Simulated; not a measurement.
# I(V) of Ir(111) / 3.5 Å vacuum / Pt(111), part 2 of 2

Do two unlike metals across vacuum rectify? Test case: Ir(111) / 3.5 Å vacuum / Pt(111).

unnamed code; plane-wave DFT, LDA, PAW files; density and current solved under bias between two reservoirs (Landauer), atoms on ideal sites; PAW set soft_1.

So far. Step 2 (Under bias): The biased cycles converged, and the potential of a lead differs from one period to the next by at most 55 meV, more than the few hundredths of an eV wanted.

### Step 3. Slope of the curve

This step: plane-wave DFT, LDA, PAW files; density and current solved under bias between two reservoirs (Landauer), differences of the sweep; PAW set soft_1.

The dI/dV by differences by bias:

```csv
bias (V),dI/dV by differences (G0 a cell)
-1.200,0.421
-0.400,0.621
0.400,0.396
1.200,0.372
```

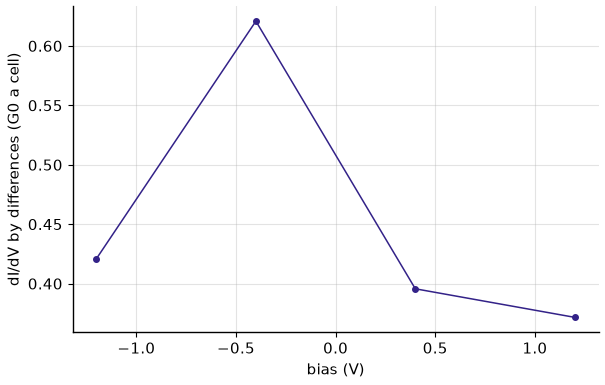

dI/dV by differences against bias.

Rectification, by row:

```csv
|V| (V),I(+V) / |I(-V)|
0.8,0.6373
1.6,0.7364
```

### Step 4. The same junction, with changed settings

The run is repeated with changed settings as a check of sensitivity.

This step: plane-wave DFT, PBEsol, PAW files; density and current solved under bias between two reservoirs (Landauer), atoms on ideal sites; changed: basis.ecutwfc = "200 eV", hamiltonian.xc = "pbesol"; PAW set soft_1.

input.yaml

```yaml
crystal:
  lattice:
    - [2.7148657757, 0.0, 0.0]
    - [-1.3574328878, 2.3511427296, 0.0]
    - [0.0, 0.0, 63.2916317932]
  atoms:
    - { symbol: Ir, position: [0.0, 0.0, 0.1105991393] }
    - { symbol: Ir, position: [0.3333333333, 0.6666666667, 0.145622389] }
    - { symbol: Ir, position: [0.6666666667, 0.3333333333, 0.1806456387] }
    - { symbol: Ir, position: [0.0, 0.0, 0.2156688883] }
    - { symbol: Ir, position: [0.3333333333, 0.6666666667, 0.250692138] }
    - { symbol: Ir, position: [0.6666666667, 0.3333333333, 0.2857153877] }
    - { symbol: Ir, position: [0.0, 0.0, 0.3207386374] }
    - { symbol: Ir, position: [0.3333333333, 0.6666666667, 0.3557618871] }
    - { symbol: Ir, position: [0.6666666667, 0.3333333333, 0.3907851368] }
    - { symbol: Ir, position: [0.0, 0.0, 0.4258083865] }
    - { symbol: Ir, position: [0.3333333333, 0.6666666667, 0.4608316362] }
    - { symbol: Pt, position: [0.0, 0.0, 0.5161312058] }
    - { symbol: Pt, position: [0.3333333333, 0.6666666667, 0.5534581713] }
    - { symbol: Pt, position: [0.6666666667, 0.3333333333, 0.5907851368] }
    - { symbol: Pt, position: [0.0, 0.0, 0.6281121023] }
    - { symbol: Pt, position: [0.3333333333, 0.6666666667, 0.6654390678] }
    - { symbol: Pt, position: [0.6666666667, 0.3333333333, 0.7027660333] }
    - { symbol: Pt, position: [0.0, 0.0, 0.7400929988] }
    - { symbol: Pt, position: [0.3333333333, 0.6666666667, 0.7774199642] }
    - { symbol: Pt, position: [0.6666666667, 0.3333333333, 0.8147469297] }
    - { symbol: Pt, position: [0.0, 0.0, 0.8520738952] }
    - { symbol: Pt, position: [0.3333333333, 0.6666666667, 0.8894008607] }
kpoints:
  mp_grid: { grid: [8, 8, 1] }
hamiltonian:
  xc: pbesol
  pseudopotentials: { kind: paw, paw: { folder: soft_1 }, xc_functional: pbe }
scf:
  occupations: { method: fermi_dirac, width: 0.1 }
  max_iter: 80
output:
  current_voltage:
    leads: [[4, 5], [15, 16]]
    bias: [0.8, -0.8, 1.6, -1.6]
    kmesh: [24, 24]
    de: 0.036
    electrode_ends: [10, 11]
  write_potential: true
  write_density: true
  volumetric_format: npy
basis:
  ecutwfc: "200 eV"
```

On the command line:

```sh
dft run input.yaml --threads 4 --pin off --max-ram 15360MiB --backend cpu --events-out ev --progress --plain --runs-dir out
```

Numbers of over 12 decimals in the logs are rounded to 6 here.

Log:

```text
Warning: basis.ecutwfc = 200 eV is below the records' recommended 420 eV, and the density's cutoff is lower with it unless basis.ecutrho_ratio is high enough to keep the records' density cutoff: compare with a run at a higher cutoff
Warning: basis.ecutrho_ratio 4 (ecutrho = 800 eV, dense FFT grid 15×15×300): the grid does not resolve the core-correction charge of Ir (measure 0.09 e/Å^2.5); warned from 0.08. The energy and each atom's force then go with where the atoms sit on the grid: [figures from the program's tests cut] If this deck is also warned that a cutoff or its ratio is below what is recommended, mend that before anything below. First try basis.xc_grid, which is 1 on this run (the dense grid itself), where it is not refused (2, then 3). Above 1 the core-correction charge is laid on the exchange–correlation grid, and this warning is never given, whether or not the level is enough: [rest of the remark cut]
[...]
Crystal: 22 atoms, lattice volume = 403.993 Å³
Basis set: ecut = 200 eV, 2599 PW (Γ)
Bands: 231, of which v1, the nominal top of the filled ones, is band 193 counted from 1 (192 counted from 0)
Symmetry: 6 space group operations
[...]
k-points: 10 of 64 (time reversal used)
[...]
SCF iter   1: F=—  HF=-265902.946734 eV  |F-HF|=—  |Δ(HF+E_count)|=         —  Δρ=2.22e-1  dr2=2.51e4  ethr=3.10e-3  ⟨swp⟩=5.9  Hψ=7938  notcnv=0  defer=68
[...]
SCF iter  14: F=-265851.266065 eV  HF=-265851.266065 eV  |F-HF|=8.59e-8  |Δ(HF+E_count)|=   2.42e-8  Δρ=2.37e-6  dr2=9.19e-8  ethr=2.60e-11  ⟨swp⟩=11.6  Hψ=7472  notcnv=0
SCF 1 converged in 14 iterations: F = -265851.266065 eV  dr2 = 9.19e-8
[...]
bias +0 V, iteration  1: dr2 1.74e-1 eV, mean Fermi level 18.1472 eV
bias +0 V, iteration  2: dr2 3.65e-3 eV, mean Fermi level 18.1460 eV
bias +0 V, iteration  3: dr2 1.62e-3 eV, mean Fermi level 18.1481 eV
bias +0 V, iteration  4: dr2 3.88e-4 eV, mean Fermi level 18.1486 eV
bias +0 V, iteration  5: dr2 7.79e-5 eV, mean Fermi level 18.1489 eV
bias +0 V, iteration  6: dr2 9.26e-6 eV, mean Fermi level 18.1490 eV
bias +0 V, iteration  7: dr2 7.04e-7 eV, mean Fermi level 18.1489 eV
bias +0 V, iteration  8: dr2 3.53e-7 eV, mean Fermi level 18.1489 eV
bias +0 V, iteration  9: dr2 5.96e-8 eV, mean Fermi level 18.1489 eV
bias +0.8 V, iteration  1: dr2 3.80e3 eV, mean Fermi level 18.2141 eV
bias +0.8 V, iteration  2: dr2 4.32e2 eV, mean Fermi level 18.1987 eV
bias +0.8 V, iteration  3: dr2 3.79e0 eV, mean Fermi level 18.1538 eV
bias +0.8 V, iteration  4: dr2 1.29e-1 eV, mean Fermi level 18.1622 eV
bias +0.8 V, iteration  5: dr2 3.64e-3 eV, mean Fermi level 18.1633 eV
bias +0.8 V, iteration  6: dr2 4.36e-4 eV, mean Fermi level 18.1630 eV
bias +0.8 V, iteration  7: dr2 8.30e-4 eV, mean Fermi level 18.1626 eV
bias +0.8 V, iteration  8: dr2 2.32e-4 eV, mean Fermi level 18.1627 eV
bias +0.8 V, iteration  9: dr2 1.74e-5 eV, mean Fermi level 18.1628 eV
bias +0.8 V, iteration 10: dr2 8.39e-7 eV, mean Fermi level 18.1628 eV
bias +0.8 V, iteration 11: dr2 8.00e-7 eV, mean Fermi level 18.1628 eV
bias +0.8 V, iteration 12: dr2 8.31e-8 eV, mean Fermi level 18.1628 eV
bias -0.8 V, iteration  1: dr2 4.06e1 eV, mean Fermi level 18.1461 eV
bias -0.8 V, iteration  2: dr2 1.71e0 eV, mean Fermi level 18.1381 eV
bias -0.8 V, iteration  3: dr2 7.10e-1 eV, mean Fermi level 18.1420 eV
bias -0.8 V, iteration  4: dr2 4.09e-2 eV, mean Fermi level 18.1407 eV
bias -0.8 V, iteration  5: dr2 2.36e-3 eV, mean Fermi level 18.1407 eV
bias -0.8 V, iteration  6: dr2 3.56e-4 eV, mean Fermi level 18.1392 eV
bias -0.8 V, iteration  7: dr2 3.23e-5 eV, mean Fermi level 18.1394 eV
bias -0.8 V, iteration  8: dr2 2.34e-5 eV, mean Fermi level 18.1396 eV
bias -0.8 V, iteration  9: dr2 2.05e-6 eV, mean Fermi level 18.1395 eV
bias -0.8 V, iteration 10: dr2 5.12e-7 eV, mean Fermi level 18.1395 eV
bias -0.8 V, iteration 11: dr2 8.25e-8 eV, mean Fermi level 18.1395 eV
bias +1.6 V, iteration  1: dr2 2.05e2 eV, mean Fermi level 18.1941 eV
bias +1.6 V, iteration  2: dr2 3.34e2 eV, mean Fermi level 18.1687 eV
bias +1.6 V, iteration  3: dr2 6.23e1 eV, mean Fermi level 18.1853 eV
bias +1.6 V, iteration  4: dr2 1.98e-1 eV, mean Fermi level 18.1865 eV
bias +1.6 V, iteration  5: dr2 6.17e-1 eV, mean Fermi level 18.1854 eV
bias +1.6 V, iteration  6: dr2 2.13e-2 eV, mean Fermi level 18.1862 eV
bias +1.6 V, iteration  7: dr2 1.20e-1 eV, mean Fermi level 18.1846 eV
bias +1.6 V, iteration  8: dr2 3.68e-2 eV, mean Fermi level 18.1846 eV
[...]
bias -1.6 V, iteration  6: dr2 7.25e-2 eV, mean Fermi level 18.1463 eV
bias -1.6 V, iteration  7: dr2 3.28e-2 eV, mean Fermi level 18.1431 eV
bias -1.6 V, iteration  8: dr2 1.55e-2 eV, mean Fermi level 18.1451 eV
bias -1.6 V, iteration  9: dr2 1.55e-3 eV, mean Fermi level 18.1488 eV
bias -1.6 V, iteration 10: dr2 2.03e-4 eV, mean Fermi level 18.1470 eV
bias -1.6 V, iteration 11: dr2 2.25e-4 eV, mean Fermi level 18.1461 eV
bias -1.6 V, iteration 12: dr2 2.08e-5 eV, mean Fermi level 18.1462 eV
bias -1.6 V, iteration 13: dr2 7.78e-6 eV, mean Fermi level 18.1462 eV
bias -1.6 V, iteration 14: dr2 7.41e-7 eV, mean Fermi level 18.1462 eV
bias -1.6 V, iteration 15: dr2 9.98e-7 eV, mean Fermi level 18.1461 eV
bias -1.6 V, iteration 16: dr2 1.80e-7 eV, mean Fermi level 18.1462 eV
bias -1.6 V, iteration 17: dr2 2.97e-8 eV, mean Fermi level 18.1462 eV
transmission: 169 of 1647 steps passed
transmission: 331 of 1647 steps passed
[...]
transmission: 1647 of 1647 steps passed
[...]
SCF converged after 14 iterations
Free energy (F): -265851.266065 eV
[...]
Internal energy: -265850.124816 eV  (E = F + TS)
E sigma→0 (E₀):  -265850.695440 eV
Entropy (-TS):   -1.141249 eV (-51.875 meV/atom)
Fermi energy:    18.145506 eV
[...]
--- Band table (eV; the first three rows and the last of 10) ---
  k-point 0: bands = [... 189 lower, 17.2101, 17.2271, 17.2271, 17.3999, 17.4118, 17.4118, 17.4304, 17.4304, ... 34 higher]
  k-point 1: bands = [... 189 lower, 16.8798, 16.9118, 17.0223, 17.1337, 17.2413, 17.2474, 17.3182, 17.4352, ... 34 higher]
  k-point 2: bands = [... 189 lower, 17.0900, 17.1320, 17.2695, 17.2834, 17.2962, 17.4561, 17.4803, 17.6075, ... 34 higher]
  k-point 9: bands = [... 189 lower, 18.1325, 18.2469, 18.4174, 18.4575, 18.6397, 18.6539, 18.6877, 18.8080, ... 34 higher]
--- Current–voltage curve ---
[...]
electrodes : end at 29.17 and 32.67 Å
  density    : 252 bands, filled at a thermal energy of 1.000e-1 eV; current at 300 K
[...]
-0.8    -2.0224e-5          -2.0109e-5           -2.0224e-5       6.7358e-9     -0.555          -8.43e-3           40.4   11
[...]
-1.6    -4.5479e-5          -4.5603e-5           -4.5465e-5       4.4637e-8     -1.244          -1.61e-2           39.0   17
  At 0 V the conductance is 2.5450e-5 S, 3.9871e14 S/m².
```

Wall time 6.6 min (4 threads of Arm Neoverse V1, shared host); peak memory 1.3 GiB.

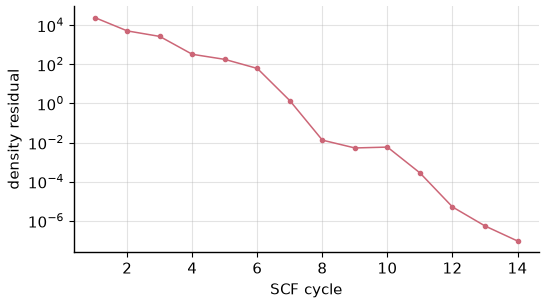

Residual by cycle in this run.

The run finished with changed settings (basis.ecutwfc = "200 eV" and hamiltonian.xc = "pbesol"); it serves as a test.

Side by side:

```csv
quantity,this run,sound run,difference
Fermi energy (eV),18.146,17.998,0.147
conductance at 0 V (S/m²),3.987e14,6.280e14,-2.3e14
conductance at 0 V per cell (G₀),0.32847,0.51735,-0.189
current at 0.8 V (A),2.143e-5,2.452e-5,-3.1e-6
voltage drop at 0.8 V (V),0.68389,0.69548,-0.0116
current at -0.8 V (A),-2.022e-5,-3.848e-5,1.8e-5
voltage drop at -0.8 V (V),-0.55518,-0.60898,0.0538
current at 1.6 V (A),4.495e-5,4.756e-5,-2.6e-6
voltage drop at 1.6 V (V),1.3824,1.3948,-0.0124
current at -1.6 V (A),-4.548e-5,-6.458e-5,1.9e-5
```

One result that differs is the conductance at 0 V, 4.0e14 S/m² against 6.3e14 S/m².

### Step 5. Results

```yaml
conductance_at_0_v: 6.3e14 S/m²
current_density_at_minus_1p6_v: -1.01e15 A/m²
current_density_at_minus_0p8_v: -6.03e14 A/m²
current_density_at_0p8_v: 3.84e14 A/m²
current_density_at_1p6_v: 7.45e14 A/m²
voltage_drop_at_1p6_v: 1.39 V
```

The junction passes 7.5e14 A/m² at 1.6 V and has a conductance of 6.3e14 S/m² at 0 V. With 0.52 G0 per surface cell the junction passes 34 % of the leads' 1.5 channels, far from deep tunnelling. 87.2 % of the bias falls between the cuts in the two leads at 1.6 V, the rest at the reservoirs. From 0.8 to 1.6 V in size, I/V changes by a factor of 0.97 on the positive branch (near linear) and 0.84 on the negative one (sublinear). The conductance at 0 V is 1.3 times I/V at 0.8 V: the window of that bias is wider than the energies solved at 0 V, so the cause isn't traced. At ±1.6 V the current is 1.4 times larger when the upper lead has the higher Fermi level, and the half mesh gives the same sense (1.4). The leads' potential fails to repeat by up to 55 meV, more than the few hundredths of an eV wanted. On every other k-point the current differs by up to 3.4 % (at 1.6 V), a sign, though no proof, that the mesh serves. Spin-orbit coupling is left out, which matters for Ir and Pt. Pt(111) is compressed by 2.1 % in plane to fit Ir(111), at its own atomic volume.

[Logs are printed without paths, hosts, clocks, repeated set-up lines and the standing remarks that a program may print on its own settings, such as how far it seeks lower states.]

[Hosts, paths, dates, database ids (printed as entryN), source tags and the programs' standing remarks are cut or masked in the printed files.]
